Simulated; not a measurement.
# BiTe (210): surface energy and levels, part 2 of 2

This session takes BiTe and sets out to compute energy, relaxation and work function or band edges of the (210) face.

DFT PBE, scalar-relativistic, plane waves, PAW.

## 5. Relaxing the (210) slab

File input.yaml:

```yaml
crystal:
  lattice:
    - [6.5023883291, 0.0, 0.0]
    - [-3.2511941646, 7.26989116, 0.0]
    - [0.0, 0.0, 23.723869392]
  atoms:
    - { symbol: Bi, position: [0.2, 0.4, 0.3161372994] }
    - { symbol: Te, position: [0.7, 0.4, 0.3161372994] }
    - { symbol: Bi, position: [0.9, 0.8, 0.3774248662] }
    - { symbol: Te, position: [0.4, 0.8, 0.3774248662] }
    - { symbol: Bi, position: [0.6, 0.2, 0.4387124331] }
    - { symbol: Te, position: [0.1, 0.2, 0.4387124331] }
    - { symbol: Bi, position: [0.3, 0.6, 0.5] }
    - { symbol: Te, position: [0.8, 0.6, 0.5] }
    - { symbol: Bi, position: [0.0, 0.0, 0.5612875669] }
    - { symbol: Te, position: [0.5, 0.0, 0.5612875669] }
    - { symbol: Bi, position: [0.7, 0.4, 0.6225751338] }
    - { symbol: Te, position: [0.2, 0.4, 0.6225751338] }
    - { symbol: Bi, position: [0.4, 0.8, 0.6838627006] }
    - { symbol: Te, position: [0.9, 0.8, 0.6838627006] }
basis:
  ecutwfc: 420
kpoints:
  mp_grid: { grid: [6, 5, 1] }
hamiltonian:
  xc: pbe
scf:
  occupations: { method: gaussian, width: 0.1 }
output:
  forces: true
  eigenvalues: true
  write_density: true
  write_potential: true
  elf: true
  volumetric_format: npy
relax:
  adjacent_minimum: "off"
  f_tol: 0.02
  max_steps: 60
efield:
  axis: 3
  dipole_correction: true
  ramp_width: 0.04
```

Started as:

```
$ dft run input.yaml --threads 8 --pin off --max-ram 15360MiB --backend cpu --events-out ev --progress --plain --runs-dir out
```

Log:

```text
Warning: crystal.symmetry: narrowed to the stabiliser of the k-point mesh — unitary ops 2 → 1; excluded 1 operation that carries a point of the 6×5×1 mesh (shift [0, 0, 0]) off the mesh (the run samples exactly the mesh kpoints.mp_grid names, as under crystal.symmetry.detect: false, and its converged state has the mesh's symmetry, not the crystal's; ε∞, the Born charges and the force constants of a linear response (`dielectric:` by the response, `phonons.method: dfpt`) are averaged over those of the crystal's operations that the state keeps within a tolerance, where `mesh_tensors`, `unaveraged_element` or `gamma_mean_max_change_ev_ang2` stands beside them; a row that `dielectric.field_direction` solves alone is averaged likewise, with nothing beside; a Γ-centred mesh of equal divisions is mapped onto itself by every operation and keeps the whole group, as does a half-shifted one under kpoints.further_shifts: images)
Warning: RAYON_NUM_THREADS=8 ignored (pool sized by the plan → 8); use --threads N
Engine: dft, aarch64-unknown-linux-gnu
Pseudopotentials: kind: paw
Pseudopotential: Bi, paw, valence charge 15, recommended cutoff 420 eV (normal), Bi.paw
Pseudopotential: Te, paw, valence charge 16, recommended cutoff 420 eV (normal), Te.paw
Functional definition: PBE
  parameter kappa = 0.804
  parameter beta = 0.06672455060314922
  exchange = pbe_x(kappa = kappa, mu = beta*pi^2/3)
  correlation = pbe_c(beta = beta)
Crystal: 14 atoms, lattice volume = 1121.467 Å³
Basis set: ecut = 420 eV, 21989 PW (Γ), exchange–correlation on 90×108×320 points (8 copies of the dense FFT grid, shifted against one another)
Bands: 131, of which v1, the nominal top of the filled ones, is band 109 counted from 1 (108 counted from 0)
Symmetry: 1 space group operations
k-points: 16 of 30 (time reversal used)
Non-local potential: Bi, projectors of the file, l = 0: 2, l = 1: 2, l = 2: 2, l = 3: 2
Non-local potential: Te, projectors of the file, l = 0: 2, l = 1: 2, l = 2: 2, l = 3: 2
PAW form: soft (Blöchl's): semilocal exchange-correlation on the pseudo side does not see the compensation charge
PAW one-centre angular grid: Bi, 590 points (default); XC on 64 Gauss nodes
PAW one-centre angular grid: Te, 590 points (default); XC on 64 Gauss nodes
Initial density: superposition of atomic densities (neutral atoms: chi_scale 0, normalization atom), corrected by the library's trained network
Initial wavefunctions: pseudopotential atomic-orbital guess
Functional: x = pbe(κ = 0.804, μ = 0.2195149727645171), c = pbe(β = 0.06672455060314922)
SCF iter   1: F=—  HF=-135634.862033 eV  |F-HF|=—  |Δ(HF+E_count)|=         —  Δρ=1.34e-3  dr2=4.84e-2  ethr=1.77e-3  p=0.000 e·Å  D=3.10e-14 V/Å  ΔV_dip=-0.00 eV  dr2_dipole=4.03e-8  V_vac-E_F(+/−)=4.35/4.35 eV  ⟨swp⟩=10.9  Hψ=10054  notcnv=0  defer=12
efield: sawtooth ramp at fractional position 0.9800 (placed from the atoms, in the widest stretch of the axis that holds none; the zero of the levels goes with the place), width 0.0400; the density the first Hamiltonian is built on has a dipole p = 0.000 e·Å; the dipole correction subtracts the counter field D = 3.10e-14 V/Å, which shifts the + side's vacuum level by -0.00 eV against the − side's; the planar-averaged density in the ramp window peaks in size at 9.8e-6 e/Å³
preconditioner: auto → LDOS  [metal: Δε(μ)=0.024 eV  Ē_g=7.869 eV  σ=0.100 eV  W_gap=0.13  n_scr=160 (ndim 8)  ℏωp=9.7 eV  f_vac=0.524  D(μ)=13.84/eV (n_scr^D=56)  β→1.0]
SCF iter   2: F=—  HF=-135634.861198 eV  |F-HF|=—  |Δ(HF+E_count)|=   8.35e-4  Δρ=6.01e-4  dr2=6.07e-3  ethr=2.23e-5  p=0.000 e·Å  D=2.87e-6 V/Å  ΔV_dip=-0.00 eV  dr2_dipole=3.14e-8  V_vac-E_F(+/−)=4.33/4.33 eV  ⟨swp⟩=2.9  Hψ=4115  notcnv=0  defer=56
SCF iter   3: F=—  HF=-135634.860560 eV  |F-HF|=—  |Δ(HF+E_count)|=   6.37e-4  Δρ=3.36e-4  dr2=1.85e-3  ethr=2.80e-6  p=0.000 e·Å  D=1.43e-6 V/Å  ΔV_dip=-0.00 eV  dr2_dipole=3.93e-11  V_vac-E_F(+/−)=4.33/4.33 eV  ⟨swp⟩=2.0  Hψ=3623  notcnv=0  defer=56
SCF iter   4: F=—  HF=-135634.860058 eV  |F-HF|=—  |Δ(HF+E_count)|=   5.02e-4  Δρ=8.12e-5  dr2=1.03e-4  ethr=8.51e-7  p=0.000 e·Å  D=6.59e-7 V/Å  ΔV_dip=-0.00 eV  dr2_dipole=6.16e-13  V_vac-E_F(+/−)=4.32/4.32 eV  ⟨swp⟩=2.0  Hψ=3535  notcnv=0  defer=56
SCF iter   5: F=—  HF=-135634.860035 eV  |F-HF|=—  |Δ(HF+E_count)|=   2.32e-5  Δρ=2.90e-5  dr2=1.62e-5  ethr=4.75e-8  p=0.000 e·Å  D=1.76e-8 V/Å  ΔV_dip=-0.00 eV  dr2_dipole=8.60e-12  V_vac-E_F(+/−)=4.32/4.32 eV  ⟨swp⟩=2.1  Hψ=3627  notcnv=0  defer=56
SCF iter   6: F=-135634.860033 eV  HF=-135634.860034 eV  |F-HF|=1.33e-6  |Δ(HF+E_count)|=   9.01e-7  Δρ=8.82e-6  dr2=2.58e-6  ethr=4.61e-9  p=0.000 e·Å  D=6.05e-8 V/Å  ΔV_dip=-0.00 eV  dr2_dipole=2.72e-12  V_vac-E_F(+/−)=4.32/4.32 eV  ⟨swp⟩=21.8  Hψ=23484  notcnv=0
SCF 1 converged in 6 iterations: F = -135634.860033 eV  dr2 = 2.58e-6
relax step   1: F+E_penalty+E_count = -135634.86003259 eV  Δ(F+E_penalty+E_count) = +0.000e0 eV  max|allowed force component| = 5.487e-1 eV/Å  Δτ_max = 0.0000 Å  (6 SCF iters, dr2 threshold 1.00e-5 eV, accepted)
[... 11 lines left out ...]
relax step   2: F+E_penalty+E_count = -135635.18334240 eV  Δ(F+E_penalty+E_count) = -3.233e-1 eV  max|allowed force component| = 1.749e-1 eV/Å  Δτ_max = 0.1937 Å  (5 SCF iters, dr2 threshold 1.88e-5 eV, accepted)
[... 9 lines left out ...]
relax step   3: F+E_penalty+E_count = -135635.22772961 eV  Δ(F+E_penalty+E_count) = -4.439e-2 eV  max|allowed force component| = 6.683e-2 eV/Å  Δτ_max = 0.0636 Å  (6 SCF iters, dr2 threshold 1.91e-6 eV, accepted)
[... 8 lines left out ...]
relax step   4: F+E_penalty+E_count = -135635.23135299 eV  Δ(F+E_penalty+E_count) = -3.623e-3 eV  max|allowed force component| = 2.120e-2 eV/Å  Δτ_max = 0.0196 Å  (5 SCF iters, dr2 threshold 4.54e-7 eV, accepted)
[... 9 lines left out ...]
relax step   5: F+E_penalty+E_count = -135635.23225222 eV  Δ(F+E_penalty+E_count) = -8.992e-4 eV  max|allowed force component| = 8.197e-3 eV/Å  Δτ_max = 0.0133 Å  (6 SCF iters, accepted)
WARN: The output density's exchange-correlation potential varies sharply where the density is thin. Do not read a vacuum level from v_tot or v_xc, or from such a field of the output density. On a cell that repeats whose density bears no net charge and no dipole along the vacuum's axis use v_es (v_loc + v_h of the components); under efield.dipole_correction with no amplitude use v_es + v_field, which holds any external_charges[].barrier, or the levels of the report's work_function block, which leave it out; under a non-zero efield.amplitude the vacuum is tilted and has no level; on a cell that repeats and bears such a dipole with no correction it is tilted too, and efield.dipole_correction with no amplitude gives each side of its ramp a level where efield: is served; in a cell that repeats whose density bears a net charge (total_charge, or a fill off its count) it is curved and has none; of a slab under crystal.periodic whose density bears no net charge use v_es, which has a level on each side, short of where the two are joined; of another it falls or rises all the way out and has none; of a slab beside external_charges read slab_vacuum_level instead, which it has where they leave it neutral. The grid or the basis barely resolves most such structure, and the values can differ between equally converged runs; as a rule a tighter scf.convergence.dr2_threshold does not remove it. Where the density itself ripples (under the LDA too) a higher basis.ecutwfc lessens it. The files hold the spikes' plane waves up to the density's cutoff. Files: v_tot_of_output_density and the like, and their columns of v_z.tsv (output.write_potential); v_xc_of_output_density and the like, and their columns of v_comp_z.tsv (output.write_potential_components). Measured: with its Gaussian average of σ = 0.25 Å subtracted twice, the exchange-correlation potential is over 0.1 eV at 116 of the grid points where the equally averaged density (valence and model cores) is under 1e-3 e/Å³, and 0.269 eV at the most among them, at an averaged density of 1.6e-8 e/Å³. See output.write_potential in the manual, Limitations
SCF converged after 6 iterations
Free energy (F): -135635.232252 eV
Harris-Foulkes:  -135635.232252 eV  (|F-HF|=8.99e-9)
Internal energy: -135635.156539 eV  (E = F + TS)
E sigma→0 (E₀):  -135635.194396 eV
Entropy (-TS):   -0.075713 eV (-5.408 meV/atom)
Fermi energy:    1.806725 eV
Dipole field:    D = -0.000000 V/Å  (p = -0.000001 e·Å, saw-weighted, corrected)
Work function:   Φ+ = 4.0283 eV   Φ− = 4.0283 eV
Levels:          The Fermi level and band energies are counted from a zero that moves with the ramp; work functions are not
--- Per-component energies (eV) ---
  E_band       = -4270.028570
  E_kinetic    = 3367.878766
  E_local      = -141184.434524  (includes V_loc(G=0)·N_el)
  E_nonlocal   = 1748.947120
  E_hartree    = 69094.309392
  E_xc         = -1924.051325
  E_vxc        = -1730.996426  (∫ρ·V_xc dr)
  E_paw        = -107276.148637  (= ΣΔE_a)
  E_vpaw       = -4660.053840  (= ΣTr[D̂ρ^β])
  E_aug_tail   = -0.004294  (compensation charges beyond the density's cutoff)
  E_efield     = 0.000000  (sawtooth field / dipole correction)
  E_vefield    = 0.000000  (∫n·V_field dr)
  E_ewald      = 40538.346963
  E_smearing   = -0.075713  (= −TS)
  E_closure    = -0.000000  (closes the sum)
  Σ components = -135635.232252   (vs F -135635.232252, Δ=0.00e0)
--- Forces (eV/Å), atoms counted from 1 ---
  atom   1  Bi    -0.00319744     0.00819624    -0.00194909
  atom   2  Te     0.00307009     0.00550918     0.00809858
  atom   3  Bi     0.00359296    -0.00406873     0.00059291
  atom   4  Te    -0.00666019     0.00034745     0.00290708
  atom   5  Bi    -0.00002704    -0.00424099    -0.00199575
  atom   6  Te    -0.00180086     0.00258453    -0.00701457
  atom   7  Bi     0.00000046    -0.00000084    -0.00000050
  atom   8  Te    -0.00000119    -0.00000071     0.00000098
  atom   9  Bi     0.00002779     0.00424121     0.00199397
  atom  10  Te     0.00179981    -0.00258269     0.00701665
  atom  11  Bi    -0.00359005     0.00406815    -0.00059283
  atom  12  Te     0.00665511    -0.00034520    -0.00290712
  atom  13  Bi     0.00318883    -0.00819688     0.00194834
  atom  14  Te    -0.00305827    -0.00551093    -0.00809858
  max |Σ_I F_I| component: 2.11e-7 eV/Å
--- Band table (eV; the first three rows and the last of 16) ---
  k-point 0: bands = ["-35.5216", "-35.5204", "-35.5203", "-35.5171", "-35.5150", "-35.5148", "-35.5080", "-35.4955", "-35.4955", "-35.4792", "-35.4784", "-35.4775", "-35.4775", "-35.4775", "-35.4774", "-35.3270", "-35.3270", "-35.3243", "-35.3243", "-35.2833", "-35.2833", "-35.2803", "-35.2803", "-35.2684", "-35.2683", "-35.2514", "-35.2514", "-35.2491", "-35.2491", "-35.2428", "-35.2428", "-35.2367", "-35.2367", "-35.2338", "-35.2337", "-21.5358", "-21.5273", "-21.4915", "-21.4744", "-21.4711", "-21.3763", "-21.3761", "-21.3623", "-21.3622", "-21.3566", "-21.3528", "-21.3432", "-21.3384", "-21.3383", "-21.3380", "-21.3278", "-21.3278", "-21.3263", "-21.3263", "-21.3200", "-21.3199", "-21.3159", "-21.3158", "-21.3144", "-21.3143", "-21.3047", "-21.3028", "-21.3014", "-21.3008", "-21.2631", "-21.2629", "-21.2410", "-21.2409", "-21.2380", "-21.2380", "-11.4997", "-10.9955", "-10.0422", "-9.8462", "-9.6298", "-9.4184", "-9.2860", "-9.0265", "-8.9721", "-8.7426", "-8.5001", "-8.2290", "-7.2564", "-6.5683", "-3.4131", "-3.1855", "-3.0101", "-2.6551", "-2.6189", "-2.4547", "-2.4324", "-2.4221", "-2.1735", "-1.5747", "-1.3774", "-1.1807", "-0.9770", "-0.8425", "-0.6252", "-0.5528", "-0.4214", "-0.2540", "-0.1373", "0.0124", "0.3058", "1.4483", "1.8315", "2.1210", "2.1306", "2.5139", "2.7935", "2.8624", "3.0213", "3.4895", "3.9419", "3.9710", "4.2720", "4.6264", "4.6427", "4.6607", "4.9750", "5.0576", "5.2667", "5.3220", "5.5125", "5.5511", "5.7968", "5.9045", "5.9077", "5.9455", "6.1047"]
[... 3 lines left out ...]
--- Relaxed structure (5 steps of the walk, 5 accepted, 0 SCFs on fresh bases) ---
  F+E_penalty+E_count = -135635.23225222 eV   max|allowed force component| = 8.197e-3 eV/Å
  atoms:
    - { symbol: Bi, position: [0.19728183565060264, 0.39681964987122464, 0.32113539939153346] }
    - { symbol: Te, position: [0.703315986207146, 0.4080981775670075, 0.3264716310680286] }
    - { symbol: Bi, position: [0.8934288105172719, 0.7881336367800528, 0.3780227125977726] }
    - { symbol: Te, position: [0.3886561120660294, 0.7802151162866953, 0.37770419783192644] }
    - { symbol: Bi, position: [0.5972676262139338, 0.1953372285546597, 0.43749401314398545] }
    - { symbol: Te, position: [0.10560865548455795, 0.21242002873268162, 0.43475718116520345] }
    - { symbol: Bi, position: [0.2999999047336756, 0.6000000615380732, 0.49999999110571225] }
    - { symbol: Te, position: [0.7999998319610322, 0.6000000253184126, 0.49999999254731936] }
    - { symbol: Bi, position: [0.002732358264998297, 0.00466260891082821, 0.5625059792029181] }
    - { symbol: Te, position: [0.49439139979983426, -0.01241987607429732, 0.5652428375847836] }
    - { symbol: Bi, position: [0.7065711819537501, 0.41186641100093463, 0.6219773235484738] }
    - { symbol: Te, position: [0.21134359452953347, 0.41978476465501724, 0.6222957557132146] }
    - { symbol: Bi, position: [0.4027181003241145, 0.8031801996232085, 0.6788645939004082] }
    - { symbol: Te, position: [0.8966846022935213, 0.7919019672355038, 0.6735283911987211] }
```

Wall time 3.4 min (8 threads of Arm Neoverse V2, shared host); peak memory 5.7 GiB.

The steps of the relaxation:

```csv
step,energy from step 1 (eV/cell),largest force component (eV/Å)
1,0.0000,0.5487
2,-0.3233,0.1749
3,-0.3677,0.0668
4,-0.3713,0.0212
5,-0.3722,0.0082
```

Step 1 is the start.

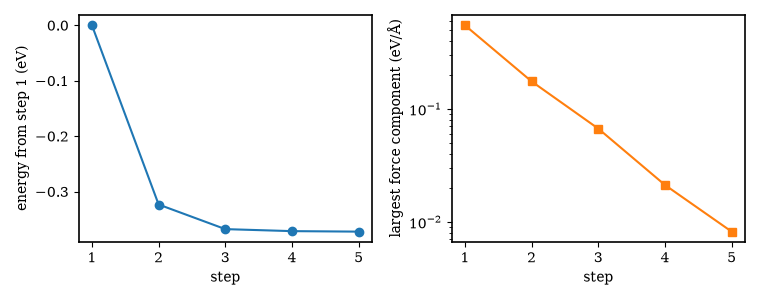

Energy and largest force along the relaxation.

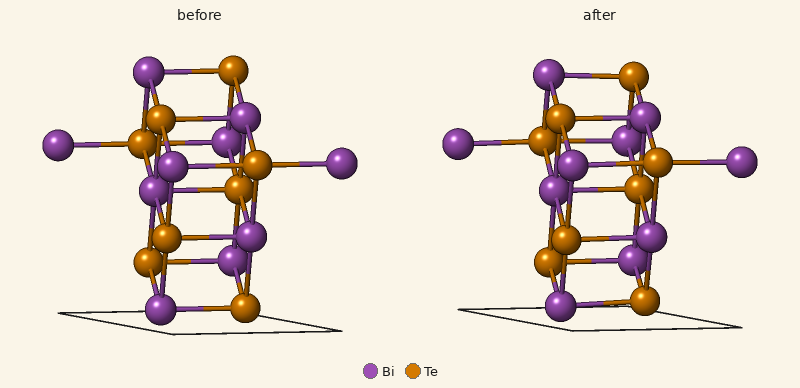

The structure before (left) and after (right) the relaxation, drawn at the same scale.

Read from this run: work function 4.03 eV.

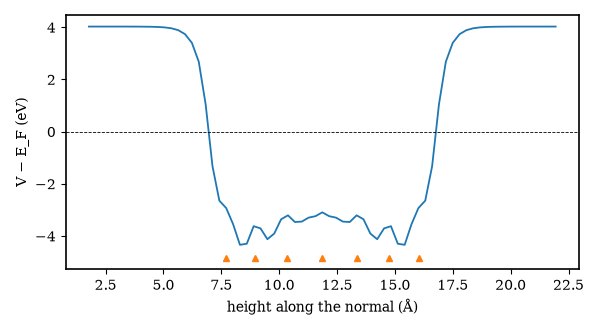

Plane-averaged electrostatic potential energy of an electron across the slab, counted from the Fermi level; triangles mark the atomic planes. The flat parts are the vacuum levels.

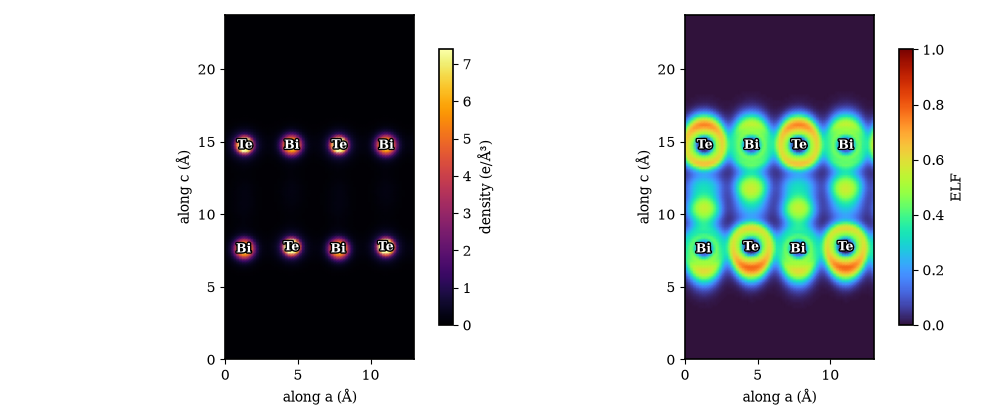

Density (left) and ELF (right) in a lattice plane of the grid's cell (edges 6.50 and 23.72 Å, at 0.408 of the third edge), which holds Bi and Te. Only atoms in the plane are labelled; the density scale stops at 7.39 e/Å³. Both are smooth fields of the valence electrons: close to the nuclei they are not physical.

Outside the cores ELF peaks at 0.80 beside Te, off the lines to its neighbours, 1.4 Å from Te; 0.70 on the Te–Bi line, 1.3 Å from Te; 0.63 beside Bi, off the lines to its neighbours, 1.5 Å from Bi.

## 6. Surface energy and levels of (210)

The surface energy is (E_slab − N·E_bulk) / 2A, with N = 14 atoms and A = 47.27 Å².

|  | as cut | relaxed |
| --- | --- | --- |
| surface energy, mean of both faces | 0.30 J/m² | 0.24 J/m² |
| work function | 4.32 eV | 4.03 eV |
| dipole along +c (e·Å/cell) | 0.000 | 0.000 |

How the layers moved (bottom to top):

```
plane  atoms  spacing to the next, as cut (Å)  relaxed (Å)  change (%)  rumpling (Å)
    1   BiTe                            1.454        1.283       -11.8         0.127
    2   BiTe                            1.454        1.382        -4.9         0.008
    3   BiTe                            1.454        1.515        +4.2         0.065
    4   BiTe                            1.454        1.515        +4.2         0.000
    5   BiTe                            1.454        1.382        -4.9         0.065
    6   BiTe                            1.454        1.283       -11.8         0.008
    7   BiTe                                                                   0.127
```

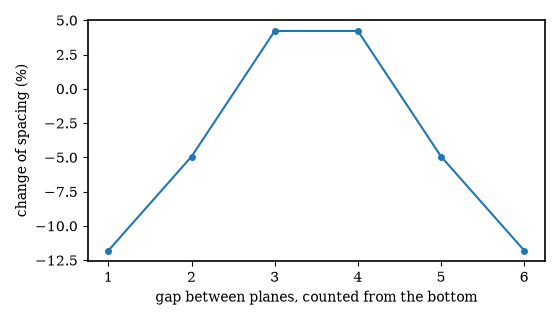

Change of each interlayer spacing on relaxation.

## 7. Summary of results

This closing draws on all 2 parts.

| quantity | value |
| --- | --- |
| surface energy, (210), cut with BiTe on top | 0.24 J/m² |
| work function, (210), cut with BiTe on top | 4.03 eV |

**Reading.** The outermost spacing at the top of (210) contracts by 11.8 %, and relaxation gains 0.063 J/m² a face. The top plane rumples by 0.13 Å. Inner planes relax by over 3 % too, so the slab is too thin to hold a bulk-like region. The runs treat Bi, Te without spin-orbit coupling.
